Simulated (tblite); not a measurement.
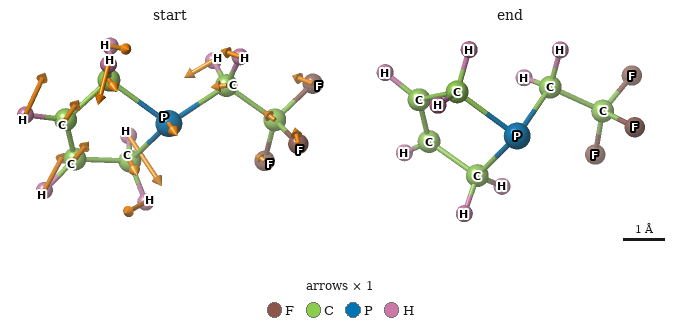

The structure of C6H8F3P before (left) and after (right) a relaxation, at one scale. The orange arrows give the displacements, at their true length.

Style: ball-and-stick. Shown at a tilt.

These are results of GFN2-xTB geometry optimisation, gas phase in tblite 0.8.0, not measurements. 

**Summarise the run.**

The largest moves after the best rigid fit, 1.60 Å, are those of H atoms. Largest moves by element: H 1.60 Å, C 0.76 Å, F 0.70 Å, P 0.56 Å. Among the contacts that change: C–P 1.839 → 1.884 Å, C–H 1.122 → 1.078 Å, C–F 1.389 → 1.347 Å, C–C 1.287 → 1.321 Å. Bond angles that change, for instance: C–P–C 113.0° → 95.0°, C–P–C 112.0° → 97.7°, H–C–H 115.1° → 107.1°. Among other motions, torsion angles change about C–P by about 60°, C–C by about 45°, C–C by about 40°. Over 90 geometry steps the energy falls by 88.6 kJ/mol. Cost: 1.2 s on 1 thread of Arm Neoverse N1, with other jobs on the host.
